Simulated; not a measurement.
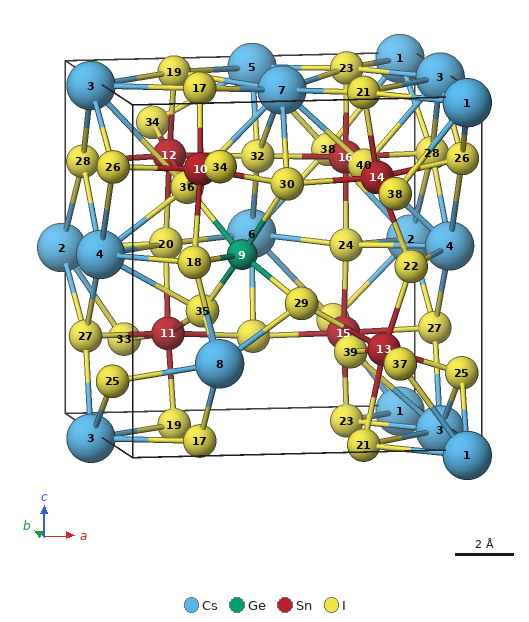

*The structure as given in the input (ball-and-stick view of the cell of the calculation, seen slightly off an axis; atoms are numbered from 1 in the order of the input). An atom can appear more than once, as a periodic image.*

**Single-point calculation, with input and output: Cs₈GeSn₇I₂₄**

- system: Cs₈GeSn₇I₂₄ (defect cell, 40 atoms in the cell)
- method: DFT, r2SCAN, PAW, plane waves

Figures and captions count atoms from 1; the log counts them from 0 in places.

The input:
```yaml
crystal:
  lattice:
    - [12.314462, 0.000000, 0.000000]
    - [0.000000, 12.314462, 0.000000]
    - [0.000000, 0.000000, 12.314462]
  atoms:
    - { symbol: Cs, position: [0.961489, 0.016194, 0.981116] }
    - { symbol: Cs, position: [0.982447, 0.963619, 0.475446] }
    - { symbol: Cs, position: [0.980545, 0.518083, 0.990382] }
    - { symbol: Cs, position: [0.006462, 0.512112, 0.511832] }
    - { symbol: Cs, position: [0.529481, 0.974097, 0.971495] }
    - { symbol: Cs, position: [0.525753, 0.960789, 0.501952] }
    - { symbol: Cs, position: [0.528512, 0.524041, 0.964128] }
    - { symbol: Cs, position: [0.291742, 0.221175, 0.231279] }
    - { symbol: Ge, position: [0.386741, 0.380028, 0.518805] }
    - { symbol: Sn, position: [0.246496, 0.269610, 0.778950] }
    - { symbol: Sn, position: [0.244926, 0.746281, 0.252999] }
    - { symbol: Sn, position: [0.253237, 0.767663, 0.754846] }
    - { symbol: Sn, position: [0.768950, 0.254321, 0.256708] }
    - { symbol: Sn, position: [0.750458, 0.256262, 0.744231] }
    - { symbol: Sn, position: [0.747565, 0.744413, 0.242736] }
    - { symbol: Sn, position: [0.754723, 0.752883, 0.739981] }
    - { symbol: I, position: [0.264184, 0.374596, 0.993940] }
    - { symbol: I, position: [0.220525, 0.229242, 0.519507] }
    - { symbol: I, position: [0.255898, 0.710934, 0.997949] }
    - { symbol: I, position: [0.250301, 0.805964, 0.499313] }
    - { symbol: I, position: [0.707655, 0.237941, 0.988705] }
    - { symbol: I, position: [0.845774, 0.249232, 0.490629] }
    - { symbol: I, position: [0.759719, 0.759766, 0.991199] }
    - { symbol: I, position: [0.754183, 0.740886, 0.491967] }
    - { symbol: I, position: [0.994502, 0.270242, 0.182726] }
    - { symbol: I, position: [0.995092, 0.264891, 0.791073] }
    - { symbol: I, position: [0.997957, 0.689973, 0.258276] }
    - { symbol: I, position: [0.004207, 0.761368, 0.744720] }
    - { symbol: I, position: [0.532285, 0.251776, 0.392919] }
    - { symbol: I, position: [0.493304, 0.262519, 0.731411] }
    - { symbol: I, position: [0.497690, 0.790556, 0.233615] }
    - { symbol: I, position: [0.504406, 0.759042, 0.748022] }
    - { symbol: I, position: [0.161848, 0.966495, 0.211200] }
    - { symbol: I, position: [0.252690, 0.011784, 0.817588] }
    - { symbol: I, position: [0.296152, 0.498815, 0.346592] }
    - { symbol: I, position: [0.254344, 0.511358, 0.696724] }
    - { symbol: I, position: [0.766781, 0.001088, 0.247148] }
    - { symbol: I, position: [0.752745, 0.004794, 0.729757] }
    - { symbol: I, position: [0.720923, 0.500593, 0.220441] }
    - { symbol: I, position: [0.761065, 0.505022, 0.747429] }
  symmetry: { detect: false }
kpoints:
  mp_grid: { grid: [1, 1, 1], shift: [0.25, 0.25, 0.25] }
hamiltonian:
  xc: r2scan
scf:
  occupations: { method: fermi_dirac, width: 0.01 }
output:
  forces: true
  eigenvalues: true
  populations: true
  eigenstates: { kpoints: [[0.25, 0.25, 0.25]], e_range: [-6.0, 6.0], localisation: true }
```

Run on 4 threads of AMD EPYC, 45 GiB of memory available, shared host.

Launched with:
```bash
dft run in.yaml --threads 4 --pin off --max-ram 42750MiB --runs-dir r --events-out ev --progress --plain
```

Log:
```
Pseudopotentials: kind: paw
Functional definition: r2SCAN
  parameter k0 = 0.174
  parameter k1 = 0.065
  parameter a1 = 4.9479
  exchange = r2scan_x(k0 = k0, k1 = k1, a1 = a1)
  correlation = r2scan_c
Crystal: 40 atoms, lattice volume = 1867.439 Å³
Basis set: ecut = 500 eV, 47401 PW (Γ), exchange–correlation on 360×360×360 points (64 copies of the dense FFT grid, shifted against one another)
Bands: 356, of which v1, the nominal top of the filled ones, is band 296 counted from 1 (295 counted from 0)
Symmetry: 1 space group operations
k-points: 1
Non-local potential: Cs, projectors of the file, l = 0: 3, l = 1: 2, l = 2: 2, l = 3: 2
Non-local potential: Ge, projectors of the file, l = 0: 2, l = 1: 2, l = 2: 3, l = 3: 1
Non-local potential: Sn, projectors of the file, l = 0: 2, l = 1: 2, l = 2: 2, l = 3: 2
Non-local potential: I, projectors of the file, l = 0: 2, l = 1: 2, l = 2: 2, l = 3: 2
PAW form: soft (Blöchl's): semilocal exchange-correlation on the pseudo side does not see the compensation charge
PAW frozen core: Cs, regenerated for the run's functional (the file was generated under x = pbe(κ = 0.804, μ = 0.2195149727645171), c = pbe(β = 0.06672455060314922))
PAW frozen core: Ge, regenerated for the run's functional (the file was generated under x = pbe(κ = 0.804, μ = 0.2195149727645171), c = pbe(β = 0.06672455060314922))
PAW frozen core: Sn, regenerated for the run's functional (the file was generated under x = pbe(κ = 0.804, μ = 0.2195149727645171), c = pbe(β = 0.06672455060314922))
PAW frozen core: I, regenerated for the run's functional (the file was generated under x = pbe(κ = 0.804, μ = 0.2195149727645171), c = pbe(β = 0.06672455060314922))
PAW one-centre angular grid: Cs, 302 points (default); XC on 160 Gauss nodes
PAW one-centre angular grid: Ge, 590 points (default); XC on 160 Gauss nodes
PAW one-centre angular grid: Sn, 590 points (default); XC on 249 of its mesh's 2787 points in the sphere
PAW one-centre angular grid: I, 590 points (default); XC on 160 Gauss nodes
Initial density: superposition of atomic densities (neutral atoms: chi_scale 0, normalization atom), corrected by the library's trained network
Initial wavefunctions: pseudopotential atomic-orbital guess
Functional: x = r2scan, c = r2scan; τ floored in thin density (d = 2e-4 eV/Å³)
SCF iter   1: F=—  HF=-272773.728914 eV  |F-HF|=—  |Δ(HF+E_count)|=         —  Δρ=2.79e-3  dr2=1.59e-1  dr2_τ=1.87e-2  ethr=1.77e-3  ⟨swp⟩=7.0  Hψ=1466  notcnv=0  defer=31
preconditioner: auto → Resta (q_TF=auto, 2.253 Å⁻¹)  ε∞=2.8  [insulator: Δε(μ)=2.417 eV  Ē_g=10.187 eV  σ=0.010 eV  W_gap=1.00  n_scr=364 (ndim 8)  ℏωp=13.7 eV  f_vac=0.159  D(μ)=0.00/eV (n_scr^D=0)  ε∞_Penn≈2.8]
SCF iter   2: F=—  HF=-272773.873749 eV  |F-HF|=—  |Δ(HF+E_count)|=   1.45e-1  Δρ=1.26e-3  dr2=3.35e-2  dr2_τ=8.61e-4  ethr=2.68e-5  ⟨swp⟩=3.0  Hψ=606  notcnv=0  defer=50
SCF iter   3: F=—  HF=-272773.872502 eV  |F-HF|=—  |Δ(HF+E_count)|=   1.25e-3  Δρ=3.98e-4  dr2=2.50e-3  dr2_τ=1.56e-4  ethr=5.66e-6  ⟨swp⟩=3.0  Hψ=622  notcnv=0  defer=50
SCF iter   4: F=—  HF=-272773.873051 eV  |F-HF|=—  |Δ(HF+E_count)|=   5.49e-4  Δρ=1.24e-4  dr2=2.93e-4  dr2_τ=1.14e-5  ethr=4.23e-7  ⟨swp⟩=3.0  Hψ=495  notcnv=0  defer=50
SCF iter   5: F=—  HF=-272773.873197 eV  |F-HF|=—  |Δ(HF+E_count)|=   1.47e-4  Δρ=4.48e-5  dr2=5.06e-5  dr2_τ=7.47e-7  ethr=4.94e-8  ⟨swp⟩=2.0  Hψ=482  notcnv=0  defer=50
SCF iter   6: F=—  HF=-272773.873486 eV  |F-HF|=—  |Δ(HF+E_count)|=   2.88e-4  Δρ=1.51e-5  dr2=7.66e-6  dr2_τ=1.22e-7  ethr=8.55e-9  ⟨swp⟩=2.0  Hψ=482  notcnv=0  defer=50
SCF iter   7: F=—  HF=-272773.873492 eV  |F-HF|=—  |Δ(HF+E_count)|=   6.54e-6  Δρ=4.83e-6  dr2=9.65e-7  dr2_τ=2.10e-8  ethr=1.29e-9  ⟨swp⟩=2.0  Hψ=482  notcnv=0  defer=50
SCF iter   8: F=—  HF=-272773.873493 eV  |F-HF|=—  |Δ(HF+E_count)|=   1.05e-6  Δρ=1.92e-6  dr2=1.77e-7  dr2_τ=2.41e-9  ethr=1.63e-10  ⟨swp⟩=3.0  Hψ=478  notcnv=0  defer=50
SCF iter   9: F=-272773.873494 eV  HF=-272773.873494 eV  |F-HF|=2.25e-8  |Δ(HF+E_count)|=   1.19e-7  Δρ=6.14e-7  dr2=1.54e-8  dr2_τ=2.19e-10  ethr=1.69e-11  ⟨swp⟩=17.0  Hψ=2211  notcnv=0
SCF 1 converged in 9 iterations: F = -272773.873494 eV  dr2 = 1.54e-8
  greatest PAW one-centre occupation: 0.999 electrons in one spin orbital (limit 2), on the I atom at site 17 (counted from 0), in its partial waves of l = 2
```

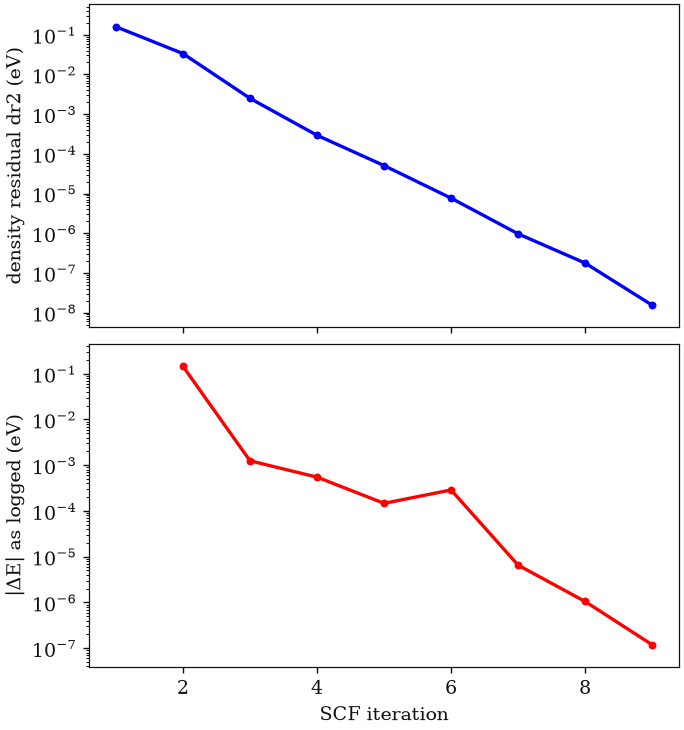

*Convergence of the self-consistent field: density residual dr2 and size of the energy change against the SCF iteration.*

The residual falls at every step.

```
NSCF: frozen V_eff on 1 k-points
SCF converged after 9 iterations
Free energy (F): -272773.873494 eV
Harris-Foulkes:  -272773.873494 eV  (|F-HF|=2.25e-8)
Internal energy: -272773.873494 eV  (E = F + TS)
E sigma→0 (E₀):  -272773.873494 eV
Fermi energy:    5.290642 eV
--- Per-component energies (eV) ---
  E_band       = -11846.871992
  E_kinetic    = 7069.642542
  E_local      = -72250.410680  (includes V_loc(G=0)·N_el)
  E_nonlocal   = -1760.195354
  E_hartree    = 36642.758621
  E_xc         = -6904.177875
  E_vxc        = -5264.307436  (∫ρ·V_xc dr)
  E_paw        = -187986.231647  (= ΣΔE_a)
  E_vpaw       = -13229.022009  (= ΣTr[D̂ρ^β])
  E_aug_tail   = -0.000711  (compensation charges beyond the density's cutoff)
  E_vtau       = 301.892555  (kinetic-family band-sum trace: ∫τ·v_τ [+ j·A + Jᵃ·Aᵃ] dr)
  E_ewald      = -47591.472169
  E_core_change = 6.213779  (= ΣΔE_core)
  E_smearing   = -0.000000  (= −TS)
  E_closure    = -0.000000  (closes the sum)
  Σ components = -272773.873494   (vs F -272773.873494, Δ=0.00e0)
--- Forces (eV/Å), atoms counted from 1 ---
  atom   1  Cs     0.00600730    -0.03837021    -0.00946352
  atom   2  Cs     0.02055798     0.03839204     0.04802922
  atom   3  Cs     0.00151366     0.02261491    -0.02109241
  atom   4  Cs    -0.02140023    -0.00154283     0.00358403
  atom   5  Cs    -0.04484192     0.06190640     0.05076974
  atom   6  Cs    -0.02122294     0.05003965     0.01399104
  atom   7  Cs    -0.00696197     0.00379414     0.02695600
  atom   8  Cs     0.04486410    -0.05761250    -0.06678400
  atom   9  Ge     0.06138719     0.05982584    -0.10795207
  atom  10  Sn     0.00569405     0.02604121     0.06366685
  atom  11  Sn    -0.01326299     0.02134575    -0.01895642
  atom  12  Sn     0.00069670    -0.00655564     0.02832025
  atom  13  Sn     0.02871237    -0.00520511     0.01553651
  atom  14  Sn    -0.02313186    -0.00520713     0.01289229
  atom  15  Sn    -0.00322790    -0.01795190     0.01098530
  atom  16  Sn     0.00004121    -0.00214459    -0.01227812
  atom  17  I      0.01508061    -0.01818539     0.01437187
  atom  18  I     -0.07411191    -0.09603954    -0.04796989
  atom  19  I     -0.01394036     0.00381095    -0.01635879
  atom  20  I      0.01403219     0.02485360    -0.00318066
  atom  21  I     -0.03267167     0.02168723    -0.00807195
  atom  22  I      0.02673675     0.00747413    -0.04632326
  atom  23  I      0.02322657    -0.00035909     0.00905201
  atom  24  I     -0.03084743    -0.05629688    -0.00065894
  atom  25  I      0.03896878     0.02891604     0.03163228
  atom  26  I      0.01031591    -0.00052098     0.00807746
  atom  27  I      0.01185417    -0.02226608    -0.01807343
  atom  28  I      0.00867338     0.00406377     0.00939946
  atom  29  I      0.00211561     0.00284471     0.00779244
  atom  30  I      0.03631653    -0.07573451     0.07260805
  atom  31  I     -0.01569774    -0.00273756    -0.00573838
  atom  32  I     -0.01184589    -0.03914062    -0.03727089
  atom  33  I      0.02276249     0.01025903    -0.03324416
  atom  34  I     -0.01679946    -0.00266225     0.01489189
  atom  35  I      0.03735944    -0.02277297    -0.02361295
  atom  36  I     -0.03394580     0.06107729     0.06049043
  atom  37  I     -0.00199164     0.01347302    -0.00218513
  atom  38  I      0.01025587     0.00969648    -0.02372051
  atom  39  I     -0.04439122     0.00423168     0.03407051
  atom  40  I     -0.01687473    -0.00505038    -0.03419908
  max |Σ_I F_I| component: 1.69e-5 eV/Å
--- Band table (eV) ---
  k-point 0: bands = ["-41.4102", "-41.3866", "-41.3460", "-41.2635", "-41.2618", "-41.2581", "-41.2384", "-41.2188", "-41.2178", "-41.1999", ... 146 levels left out ..., "-17.5559", "-17.5481", "-17.5452", "-17.5424", "-17.5252", "-17.5220", "-17.4774", "-17.4730", "-17.4407", "-17.4273", "-17.3610", "-17.2393", "-8.7896", "-8.6355", "-8.4349", "-8.4109", "-8.3671", "-8.2714", "-8.2353", "-8.2216", "-8.1967", "-8.1815", "-8.1266", "-8.0850", "-8.0350", "-7.9913", "-7.9896", "-7.9670", "-7.9303",
      "-7.9059", "-7.8848", "-7.8573", "-7.8417", "-7.8036", "-7.7793", "-7.7141", "-4.2019", "-4.1388", "-4.1352", "-4.0508", "-4.0341", "-4.0132", "-3.9787", "-3.9726", "-3.9605", "-3.9547", "-3.9462", "-3.9416", "-3.9248", "-3.9208", "-3.9169", "-3.9073", "-3.8994", "-3.8962", "-3.8577", "-3.8412", "-3.8370", "-3.8227", "-3.7858", "-3.7773", "-3.5223", "-3.2140", "-2.7276", "-2.6667", "-2.5309", "-2.2191", "-2.2058", "-1.8252", "0.4082",
      "0.4214", "0.4910", "0.6017", "0.6361", "0.6744", "0.8139", "0.8635", "0.8836", "0.9125", "1.0298", "1.1487", "1.3168", "1.4933", "1.5794", "1.6198", "1.6428", "1.6843", "1.7099", "1.7440", "1.7590", "1.8183", "1.8397", "1.8686", "2.0043", "2.0514", "2.0865", "2.1290", "2.1555", "2.1727", "2.1852", "2.2607", "2.3006", "2.3146", "2.3483", "2.4006", "2.4201", "2.4402", "2.4899", "2.5225", "2.5353",
      "2.5842", "2.6009", "2.6265", "2.6600", "2.6779", "2.7074", "2.7339", "2.7460", "2.7691", "2.7924", "2.8182", "2.8506", "2.8657", "2.9039", "2.9375", "2.9636", "3.0193", "3.0376", "3.0526", "3.0743", "3.0975", "3.1503", "3.2115", "3.2335", "3.3362", "3.4550", "3.5283", "3.6327", "3.8228", "3.9898", "4.0837", "6.4976", "6.5688", "6.6752", "6.7206", "6.7824", "6.8338", "6.9153", "6.9622", "6.9957",
      "7.0301", "7.2622", "7.3577", "7.7856", "8.2602", "8.3270", "8.3841", "8.5489", "8.6184", "8.7382", "8.8533", "8.9085", "8.9667", "8.9991", "9.0578", "9.0941", "9.1076", "9.1640", "9.2319", "9.3001", "9.3397", "9.3784", "9.4415", "9.4882", "9.5201", "9.5421", "9.5781", "9.6453", "9.7020", "9.7184", "9.7606", "9.8181", "9.8500", "9.8924", "9.9185", "9.9731", "10.0018", "10.0870", "10.1180", "10.1464",
      "10.1757", "10.2224", "10.3083", "10.3325", "10.3493", "10.3978", "10.4751", "10.5019", "10.5830", "10.6036", "10.6740"]
--- Löwdin populations: 40 sites ---
  site symbol       q [e]
     0     Cs      8.2661
     1     Cs      8.2618
     2     Cs      8.2699
     3     Cs      8.2630
     4     Cs      8.2473
     5     Cs      8.2517
     6     Cs      8.2562
     7     Cs      8.2461
     8     Ge     13.7893
     9     Sn     13.6253
    10     Sn     13.6148
    11     Sn     13.6343
    12     Sn     13.6211
    13     Sn     13.6337
    14     Sn     13.6514
    15     Sn     13.6844
    16      I     17.4050
    17      I     17.1774
    18      I     17.3067
    19      I     17.3360
    20      I     17.3624
    21      I     17.3174
    22      I     17.3163
    23      I     17.2864
    24      I     17.3755
    25      I     17.2926
    26      I     17.3254
    27      I     17.2915
    28      I     17.2967
    29      I     17.2217
    30      I     17.3332
    31      I     17.3063
    32      I     17.3987
    33      I     17.3299
    34      I     17.2489
    35      I     17.2274
    36      I     17.3402
    37      I     17.3142
    38      I     17.2786
    39      I     17.2855
  spilling = 0.002212 (of n_electrons = 592.000000)
```

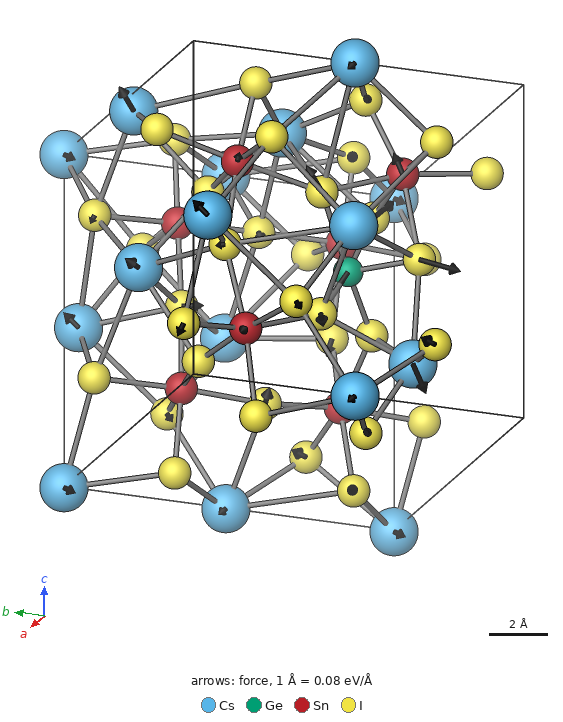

*Forces on the atoms as black arrows (ball-and-stick view of the cell of the calculation, seen at an oblique angle); the smallest are left out.*

The largest act on Ge9 (0.14 eV/Å); I18 (0.13 eV/Å); I30 (0.11 eV/Å); Cs8 (0.10 eV/Å), among others. Atoms are counted from 1 in the order of the input and aren't labelled in the picture. 

Summary:

```csv
quantity,value
outcome,converged
electrons treated,592
free energy,−272773.8735 eV
Fermi energy,5.291 eV
largest force (length of the vector),0.138 eV/Å
wall time,2.4 min (CPU time 9 min)
peak memory,7.9 GiB
```

The k-point mesh may be coarse for a cell of this size, so the results may not be converged.
